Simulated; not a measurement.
# What other settings do to the phonons of GeH2 (model cell, started as CdI2 type), part 2 of 2

Wanted: the effect of changed and faulty phonon settings on GeH2 (model cell, started as CdI2 type).

DFT PBEsol, scalar-relativistic, plane waves, PAW.

So far, highest frequency on the path or at a solved wavevector (cm⁻¹): step 3 (the dispersion) 937; step 4 (q mesh 2×2×2, other threshold) 931.

The structure was built from a prototype and need not be the compound's stable phase.

**5. Test: SCF threshold 1e-07 eV**

The change under test: SCF threshold 1e-07 eV. Left out, the threshold of a response run is 1e-10 eV or tighter, since second derivatives need a tighter ground state than energies do; the typed value is looser. Against the base run the input also has a 2×2×2 q mesh.

The input, input.yaml:

```yaml
crystal:
  lattice:
    - [3.2636993612, 0.0, 0.0]
    - [-1.6318496806, 2.8264465571, 0.0]
    - [0.0, 0.0, 2.887496109]
  atoms:
    - { symbol: Ge, position: [0.0, 0.0, 0.0] }
    - { symbol: H, position: [0.3333333333, 0.6666666667, 0.2221277422] }
    - { symbol: H, position: [0.6666666667, 0.3333333333, 0.7778722578] }
kpoints:
  mp_grid: { grid: [12, 12, 16] }
hamiltonian:
  xc: pbesol
scf:
  occupations: { method: methfessel_paxton, width: 0.15 }
  convergence: { dr2_threshold: 1.0e-07 }
output:
  eigenvalues: true
phonons:
  method: dfpt
  qmesh: [2, 2, 2]
  temperatures: { t_max: 1000, t_step: 50 }
  qpath:
    path:
      - [[0.0, 0.0, 0.0], [0.5, 0.0, 0.0], [0.33333333, 0.33333333, 0.0], [0.0, 0.0, 0.0], [0.0, 0.0, 0.5], [0.5, 0.0, 0.5], [0.33333333, 0.33333333, 0.5], [0.0, 0.0, 0.5]]
      - [[0.5, 0.0, 0.5], [0.5, 0.0, 0.0]]
      - [[0.33333333, 0.33333333, 0.5], [0.33333333, 0.33333333, 0.0]]
    npoints: 10
```

Command:

```bash
$ dft run input.yaml --threads 4 --pin off --max-ram 7168MiB --backend cpu --events-out ev --progress --plain --runs-dir out
```

Numbers of over 12 decimals in the logs are rounded to 6 here.

Output:

```text
[...]
Crystal: 3 atoms, lattice volume = 26.636 Å³
Basis set: ecut = 420 eV, 525 PW (Γ), exchange–correlation on 48×48×40 points (8 copies of the dense FFT grid, shifted against one another)
Bands: 12, of which v1, the nominal top of the filled ones, is band 8 counted from 1 (7 counted from 0)
Symmetry: 12 space group operations
k-points: 255 of 2304
[...]
SCF iter   1: F=—  HF=-4283.290627 eV  |F-HF|=—  |Δ(HF+E_count)|=         —  Δρ=3.81e-3  dr2=1.68e-3  ethr=1.77e-3  ⟨swp⟩=4.8  Hψ=15362  notcnv=0
[...]
SCF iter   5: F=-4283.289936 eV  HF=-4283.289936 eV  |F-HF|=5.12e-8  |Δ(HF+E_count)|=   1.06e-7  S|Δr|=    0.00e0  Δρ=1.28e-5  dr2=1.57e-8  ethr=6.25e-10  ⟨swp⟩=8.2  Hψ=19936  notcnv=0
SCF 1 converged in 5 iterations: F = -4283.289936 eV  dr2 = 1.57e-8
[...]
SCF iter   2: F=-4283.289936 eV  HF=-4283.289936 eV  |F-HF|=1.59e-8  |Δ(HF+E_count)|=   3.99e-8  S|Δr|=    0.00e0  Δρ=7.33e-6  dr2=4.75e-9  ethr=9.77e-11  ⟨swp⟩=3.1  Hψ=9676  notcnv=0
SCF 2 converged in 2 iterations: F = -4283.289936 eV  dr2 = 4.75e-9
[...]
SCF converged after 5 iterations
[...]
Free energy (F): -4283.289936 eV
[...]
Internal energy: -4283.290214 eV  (E = F + TS)
E sigma→0 (E₀):  -4283.290005 eV
Entropy (-TS):   0.000279 eV (0.093 meV/atom)
Fermi energy:    7.957001 eV
[...]
--- Band table (eV; the first three rows and the last of 255) ---
  k-point 0: bands = [... 4 lower, -16.6353, -5.3447, 8.0037, 12.1043, 12.1043, 12.1877, 15.1905, 16.3476]
  k-point 1: bands = [... 4 lower, -16.6368, -5.2817, 7.7576, 12.1627, 12.1627, 12.2219, 14.3098, 17.2980]
  k-point 2: bands = [... 4 lower, -16.6410, -5.0936, 7.0437, 12.3125, 12.3350, 12.3350, 13.5287, 17.4823]
  k-point 254: bands = [... 4 lower, -16.5961, 2.9055, 3.4293, 3.4293, 6.1384, 9.8960, 9.8960, 21.1262]
[...]
ASR residual: 5.926e-3 → 0.000e0 eV/Å²; symmetrization residual: 1.056e-7 eV/Å²
  ASR residual per site (eV/Å²): 3.21e-3 5.93e-3 5.93e-3
  Γ frequencies (cm⁻¹): -523.43 -523.43 0.00 0.00 0.00 531.76 929.72 929.72 931.17
--- Phonons (arbitrary-q DFPT): 4 irreducible q on the 2×2×2 mesh ---
[...]
interpolated dispersion: 93 rows × 9 modes
[...]
```

The job ended after 65 s (4 threads of Arm Neoverse V2, shared host; peak memory 0.81 GiB; 4.1 min of CPU time).

This step gave:

- sum-rule residual before enforcement: 0.005926 eV/Å²
- highest frequency on the path or at a solved wavevector: 931.2 cm⁻¹
- highest optical mode at the zone centre (no LO-TO term): 931.2 cm⁻¹

Frequencies (cm⁻¹) solved at each irreducible wavevector; negative means imaginary. Frequencies by wavevector, by row:

```csv
q in reciprocal lattice units,star,mode 1,mode 2,mode 3,mode 4,mode 5,mode 6,mode 7,mode 8,mode 9
0 0 0,1,-523.4,-523.4,0,0,0,531.8,929.7,929.7,931.2
0 0 -0.5,1,-256.2,-256.2,135.3,163.1,163.1,752.4,802.2,802.2,843.6
0 -0.5 0,3,-598.1,-60.1,51,258,571.1,628.1,706.1,807.9,850
0 -0.5 -0.5,3,-522.5,-86.3,133.2,226.2,341.9,623.8,713.2,832.8,875.6
```

Patterns of degenerate modes are one choice out of their space. Modes at Γ, with each element's share of the kinetic energy (negative means imaginary):

```csv
mode,frequency (cm⁻¹),symmetry,Ge %,H %
1,-523.4,Eu,3,97
2,-523.4,Eu,3,97
3,0.0,acoustic,97,3
4,0.0,acoustic,97,3
5,0.0,acoustic,97,3
6,531.8,A2u,3,97
7,929.7,Eg,0,100
8,929.7,Eg,0,100
9,931.2,A1g,0,100
```

With SCF threshold 1e-07 eV the modes at Γ move by less than 0.1 cm⁻¹.

**6. Test: Gaussian smearing 0.01 eV**

The change under test: Gaussian smearing 0.01 eV. Smearing changes how the states near the Fermi level or the gap screen a displacement. Against the base run the input also has a 2×2×2 q mesh.

Changes to input.yaml since step 5:

```diff
@@ -14,4 +14,3 @@
 scf:
-  occupations: { method: methfessel_paxton, width: 0.15 }
-  convergence: { dr2_threshold: 1.0e-07 }
+  occupations: { method: gaussian, width: 0.01 }
 output:
```

Output:

```text
[...]
Crystal: 3 atoms, lattice volume = 26.636 Å³
Basis set: ecut = 420 eV, 525 PW (Γ), exchange–correlation on 48×48×40 points (8 copies of the dense FFT grid, shifted against one another)
Bands: 12, of which v1, the nominal top of the filled ones, is band 8 counted from 1 (7 counted from 0)
Symmetry: 12 space group operations
k-points: 255 of 2304
[...]
SCF iter   1: F=—  HF=-4283.290890 eV  |F-HF|=—  |Δ(HF+E_count)|=         —  Δρ=3.92e-3  dr2=1.81e-3  ethr=1.77e-3  ⟨swp⟩=5.8  Hψ=16160  notcnv=0
[...]
SCF iter   7: F=-4283.290151 eV  HF=-4283.290151 eV  |F-HF|=0.00e0  |Δ(HF+E_count)|=  6.28e-11  Δρ=1.38e-7  dr2=2.34e-12  ethr=1.00e-12  ⟨swp⟩=5.4  Hψ=11552  notcnv=0
SCF 1 converged in 7 iterations: F = -4283.290151 eV  dr2 = 2.34e-12
[...]
SCF iter   3: F=-4283.290151 eV  HF=-4283.290151 eV  |F-HF|=9.09e-13  |Δ(HF+E_count)|=  9.09e-13  Δρ=5.08e-8  dr2=3.30e-13  ethr=1.00e-12  ⟨swp⟩=1.0  Hψ=7140  notcnv=0
SCF 2 converged in 3 iterations: F = -4283.290151 eV  dr2 = 3.30e-13
[...]
SCF converged after 7 iterations
Free energy (F): -4283.290151 eV
[...]
Internal energy: -4283.290131 eV  (E = F + TS)
E sigma→0 (E₀):  -4283.290141 eV
Entropy (-TS):   -0.000020 eV (-0.007 meV/atom)
Fermi energy:    7.937868 eV
[...]
--- Band table (eV; the first three rows and the last of 255) ---
  k-point 0: bands = [... 4 lower, -16.6326, -5.3448, 8.0012, 12.1052, 12.1052, 12.1873, 15.1908, 16.3475]
  k-point 1: bands = [... 4 lower, -16.6341, -5.2818, 7.7553, 12.1636, 12.1636, 12.2215, 14.3096, 17.2973]
  k-point 2: bands = [... 4 lower, -16.6383, -5.0937, 7.0418, 12.3121, 12.3359, 12.3359, 13.5279, 17.4817]
  k-point 254: bands = [... 4 lower, -16.5934, 2.9070, 3.4277, 3.4277, 6.1397, 9.8952, 9.8952, 21.1260]
[...]
ASR residual: 4.256e-5 → 0.000e0 eV/Å²; symmetrization residual: 4.966e-7 eV/Å²
  ASR residual per site (eV/Å²): 3.76e-5 4.26e-5 4.26e-5
  Γ frequencies (cm⁻¹): -518.11 -518.11 0.00 0.00 0.00 530.42 925.25 925.25 948.85
--- Phonons (arbitrary-q DFPT): 4 irreducible q on the 2×2×2 mesh ---
[...]
interpolated dispersion: 93 rows × 9 modes
[...]
```

It took 58 s on 4 threads; peak memory 0.81 GiB.

Numbers from this step:

* sum-rule residual before enforcement: 4.26e-5 eV/Å²
* lowest frequency on the path: -562.0 cm⁻¹
* highest frequency on the path or at a solved wavevector: 948.9 cm⁻¹
* highest optical mode at the zone centre (no LO-TO term): 948.9 cm⁻¹
* lowest optical zone-centre mode: -518.1 cm⁻¹
* lowest mode on the q mesh (acoustic modes at Γ apart): -562 cm⁻¹

Frequencies (cm⁻¹) solved at each irreducible wavevector; negative means imaginary. Frequencies by wavevector, by row:

```csv
q in reciprocal lattice units,star,mode 1,mode 2,mode 3,mode 4,mode 5,mode 6,mode 7,mode 8,mode 9
0 0 0,1,-518.1,-518.1,0,0,0,530.4,925.2,925.2,948.9
0 0 -0.5,1,-282.2,-282.2,136.7,146.7,146.7,741.6,765.3,765.3,836.3
0 -0.5 0,3,-562,-55.8,53.4,257.1,572.5,628.9,707.7,821.7,848.9
0 -0.5 -0.5,3,-542.6,-84.7,132.1,223.2,307.6,622.6,712,830.4,872.7
```

Patterns of degenerate modes are one choice out of their space. The modes at Γ (shares of kinetic energy by element, %) (negative means imaginary):

```csv
mode,frequency (cm⁻¹),symmetry,Ge %,H %
1,-518.1,Eu,3,97
2,-518.1,Eu,3,97
3,0.0,acoustic,97,3
4,0.0,acoustic,97,3
5,0.0,acoustic,97,3
6,530.4,A2u,3,97
7,925.2,Eg,0,100
8,925.2,Eg,0,100
9,948.9,A1g,0,100
```

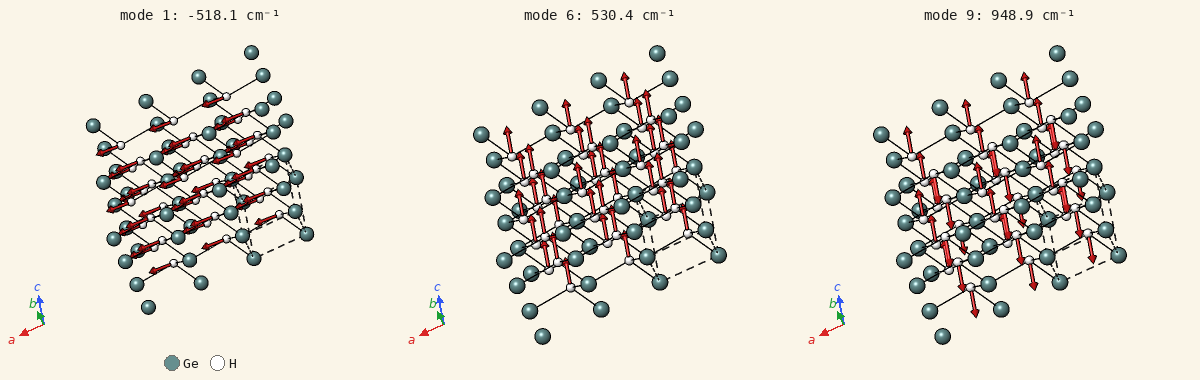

Displacement patterns of modes 1, 6 and 9 at Γ; arrows are exaggerated. Bonds to atoms that aren't drawn are left out. 3×3×2 cells are drawn. Some periodic images of atoms are drawn too.

With Gaussian smearing 0.01 eV the modes at Γ move by up to 17.7 cm⁻¹.

**7. Outcome**

```json
{"highest optical mode at the zone centre (no LO-TO term), base": "931 cm⁻¹", "lowest optical zone-centre mode, base": "-523 cm⁻¹", "highest optical mode at the zone centre (no LO-TO term), SCF threshold 1e-05 eV": "931 cm⁻¹", "lowest optical zone-centre mode, SCF threshold 1e-05 eV": "-523 cm⁻¹", "highest optical mode at the zone centre (no LO-TO term), SCF threshold 1e-07 eV": "931 cm⁻¹", "lowest optical zone-centre mode, SCF threshold 1e-07 eV": "-523 cm⁻¹", "highest optical mode at the zone centre (no LO-TO term), Gaussian smearing 0.01 eV": "949 cm⁻¹", "lowest optical zone-centre mode, Gaussian smearing 0.01 eV": "-518 cm⁻¹"}
```

In words: Of the tests that ran, the largest move (17.7 cm⁻¹) comes with Gaussian smearing 0.01 eV. With SCF threshold 1e-05 eV the modes at Γ move by up to 0.1 cm⁻¹. With SCF threshold 1e-07 eV the modes at Γ move by less than 0.1 cm⁻¹. With Gaussian smearing 0.01 eV the modes at Γ move by up to 17.7 cm⁻¹. The base run itself has imaginary modes: it ran to its end, but the structure is not a minimum. With no gap, or one that is small against the smearing, the frequencies hang on the k mesh and the smearing, most of all near Kohn anomalies. The starting cell was built on a prototype and not taken from a measurement, so the phase need not exist. These are harmonic frequencies at zero temperature: anharmonic shifts, linewidths and thermal expansion are left out.

[Logs are printed without paths, hosts, clocks, repeated set-up lines and the standing remarks that a program may print on its own settings, such as how far it seeks lower states.]

[Hosts, paths, dates, database ids (printed as entryN), source tags and the programs' standing remarks are cut or masked in the printed files.]
